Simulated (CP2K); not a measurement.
**PM6 run of CH5BN2 (SMILES NC1BN1)**

Aim: the energy change on altering one bond length of CH5BN2 at PM6, from 2 runs. 

The calculation is run with CP2K 2026.2.

5 further runs of the same task are left out: 2 that didn't finish, 3 set aside as unsound or not needed.

**1. The structure to begin with**

CH5BN2: 9 atoms, total charge 0, spin state singlet. As SMILES, `NC1BN1`. Geometry: relaxed at PBE0-D4/def2-TZVP. This is one conformer, not always the lowest.

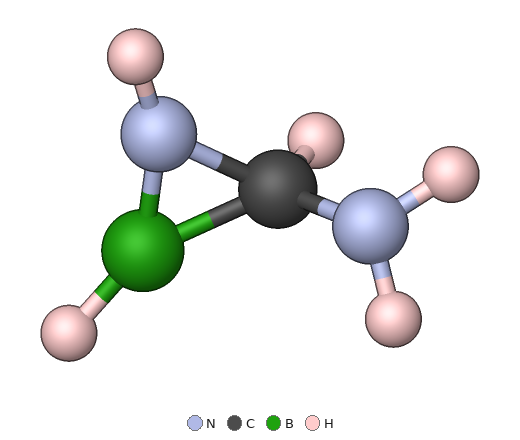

Viewed from a chosen angle; nitrogen light blue, carbon dark grey, boron green, hydrogen pink.

**2. The energy at PM6**

qs.inp reads:

```
&force_eval
   method QS
   &dft
      charge 0
      multiplicity 1
      # Quickstep
      &qs
         method PM6
         eps_default 1.0E-10
         &se
            &coulomb
               cutoff [angstrom] 50
               rc_range [angstrom] 0
            &end coulomb
            &exchange
               cutoff [angstrom] 50
               rc_range [angstrom] 0
            &end exchange
         &end se
      &end qs
      &poisson
         periodic NONE
         poisson_solver ANALYTIC
      &end poisson
      &scf
         scf_guess ATOMIC
         eps_scf 1.0E-07
         max_scf 80
         &diagonalization
            algorithm STANDARD
         &end diagonalization
         &mixing
            method DIRECT_P_MIXING
            alpha 0.4
         &end mixing
      &end scf
      &print
         &moments
            periodic F
            reference COM
            max_moment 1
         &end moments
         &mo ON
            energies T
            occupation_numbers T
            ndigits 6
            &each
               qs_scf 0
            &end each
            add_last NUMERIC
         &end mo
         &hirshfeld OFF
         &end hirshfeld
      &end print
   &end dft
   &subsys
      &cell
         abc [angstrom] 10.8 11.9 11.5
         periodic NONE
      &end cell
      &coord
         UNIT bohr
         N      0.2700419     2.2570889    -1.2105586
         C     -0.6882383    -0.1458869    -0.4200861
         B      1.1172061    -2.2565220     0.5729650
         N     -0.2466093    -0.8879823     2.2138142
         H      1.4815453     2.1115800    -2.6777419
         H     -1.1147494     3.4820094    -1.6863916
         H     -2.5821218    -0.5994211    -1.1011434
         H      2.6724507    -3.8531516     0.3679297
         H     -0.7422844    -0.1950197     3.9085205
      &end coord
      &topology
         &center_coordinates
         &end center_coordinates
      &end topology
   &end subsys
&end force_eval

&global
   project_name qs
   run_type ENERGY
   print_level MEDIUM
&end global
```

Started as:

```
OMP_NUM_THREADS=1 cp2k.psmp -i qs.inp -o qs.out
```

Standard output:

```text
CP2K| version string:                                       CP2K version 2026.2
[...]
 GLOBAL| Method name                                                        CP2K
[...]
 GLOBAL| Run type                                                         ENERGY
[...]
                             - Atoms:                                          9
[...]
                             - Spherical basis functions:                     21
[...]
 Number of electrons:                                                         22
[...]
     1 P_Mix/Diag. 0.40E+00    0.0     0.73691110       -15.8812533213 -1.59E+01
[...]
    20 DIIS/Diag.  0.64E-07    0.0     0.00000007       -22.1921352907 -8.53E-14
  *** SCF run converged in    20 steps ***
  Core-core repulsion energy [eV]:                           1336.93180144976600
  Core Hamiltonian energy [eV]:                              -962.77902934648478
  Two-electron integral energy [eV]:                        -1956.06296819002978
  Electronic energy [eV]:                                   -1940.81051344149978
  Total energy [eV]:                                         -603.87871199173367
  Atomic reference energy [eV]:                               605.26801134738605
  Heat of formation [kcal/mol]:                                32.03800678221440
[...]
 SE_DIPOLE| Moment [Debye]          1.07319553       0.02320063       0.37352647
 SE_DIPOLE| Derivative [a.u.]       0.00000000       0.00000000       0.00000000
 ENERGY| Total FORCE_EVAL ( QS ) energy [hartree]            -22.192135290695091
[...]
```

It took 0.22 s on 1 thread of Arm Neoverse V2, shared host.

**3. The distorted shape, same level**

gas.inp reads:

```
&GLOBAL
  PROJECT_NAME gas
  RUN_TYPE ENERGY
  PRINT_LEVEL MEDIUM
&END GLOBAL
&FORCE_EVAL
  METHOD Quickstep
  &DFT
    &QS
      METHOD PM6
      EPS_DEFAULT 1.0E-10
      &SE
        &COULOMB
          CUTOFF [angstrom] 50
          RC_RANGE [angstrom] 0
        &END COULOMB
        &EXCHANGE
          CUTOFF [angstrom] 50
          RC_RANGE [angstrom] 0
        &END EXCHANGE
      &END SE
    &END QS
    # isolated system
    &POISSON
      PERIODIC NONE
      POISSON_SOLVER ANALYTIC
    &END POISSON
    &SCF
      SCF_GUESS ATOMIC
      EPS_SCF 1.0E-07
      MAX_SCF 80
      &DIAGONALIZATION
        ALGORITHM STANDARD
      &END DIAGONALIZATION
      &MIXING
        METHOD DIRECT_P_MIXING
        ALPHA 0.4
      &END MIXING
    &END SCF
    &PRINT
      &MOMENTS
        PERIODIC F
        REFERENCE COM
        MAX_MOMENT 1
      &END MOMENTS
      &MO ON
        ENERGIES T
        OCCUPATION_NUMBERS T
        NDIGITS 6
        &EACH
          QS_SCF 0
        &END EACH
        ADD_LAST NUMERIC
      &END MO
      &HIRSHFELD OFF
      &END HIRSHFELD
    &END PRINT
  &END DFT
  &SUBSYS
    # box in angstrom
    &CELL
      ABC 10.8 12.1 11.5
      PERIODIC NONE
    &END CELL
    &COORD
      UNIT bohr
      N      0.6854830     1.8896090    -1.0678068
      C     -0.2727971    -0.5133668    -0.2773343
      B      1.5326473    -2.6240019     0.7157168
      N      0.1688319    -1.2554622     2.3565660
      H      1.8969865     1.7441001    -2.5349901
      H     -1.1147494     3.4820094    -1.6863916
      H     -2.1666806    -0.9669010    -0.9583916
      H      3.0878919    -4.2206315     0.5106815
      H     -0.3268433    -0.5624997     4.0512723
    &END COORD
    &TOPOLOGY
      &CENTER_COORDINATES
      &END CENTER_COORDINATES
    &END TOPOLOGY
  &END SUBSYS
&END FORCE_EVAL
```

Started as:

```
OMP_NUM_THREADS=1 cp2k.psmp -i gas.inp -o gas.out
```

Standard output:

```text
CP2K| version string:                                       CP2K version 2026.2
[...]
 GLOBAL| Method name                                                        CP2K
[...]
 GLOBAL| Run type                                                         ENERGY
[...]
                             - Atoms:                                          9
[...]
                             - Spherical basis functions:                     21
[...]
 Number of electrons:                                                         22
[...]
     1 P_Mix/Diag. 0.40E+00    0.0     0.73513852       -16.0189988677 -1.60E+01
[...]
    20 DIIS/Diag.  0.57E-07    0.0     0.00000009       -22.1577595194  1.42E-14
  *** SCF run converged in    20 steps ***
  Core-core repulsion energy [eV]:                           1321.19009963201006
  Core Hamiltonian energy [eV]:                              -960.07351547110170
  Two-electron integral energy [eV]:                        -1928.11976768648606
  Electronic energy [eV]:                                   -1924.13339931434484
  Total energy [eV]:                                         -602.94329968233455
  Atomic reference energy [eV]:                               605.26801134738605
  Heat of formation [kcal/mol]:                                53.60912879473617
[...]
 SE_DIPOLE| Moment [Debye]          1.37317290      -0.25072337       0.52725927
 SE_DIPOLE| Derivative [a.u.]       0.00000000       0.00000000       0.00000000
 ENERGY| Total FORCE_EVAL ( QS ) energy [hartree]            -22.157759519351373
[...]
```

Run time: 0.22 s. Hardware: 1 thread of Arm Neoverse V2, shared host.

**4. What came out**

At PM6:

| quantity | value |
| --- | --- |
| first shape: total energy | -22.19214 Eh |
| first shape: dipole moment | 1.14 D |
| first shape: HOMO energy | -9.35 eV |
| first shape: heat of formation | 32.0 kcal/mol |
| distorted shape: total energy | -22.15776 Eh |
| distorted shape: dipole moment | 1.49 D |
| distorted shape: HOMO energy | -9.24 eV |
| distorted shape: heat of formation | 53.6 kcal/mol |
| energy change with the N1–H6 bond stretched from 1.010 to 1.313 Å | 0.935 eV |

**Reading.** With the N1–H6 bond stretched from 1.010 to 1.313 Å the energy rises by 0.94 eV (21.6 kcal/mol). The first shape isn't relaxed at this level, so the change isn't measured from a minimum.
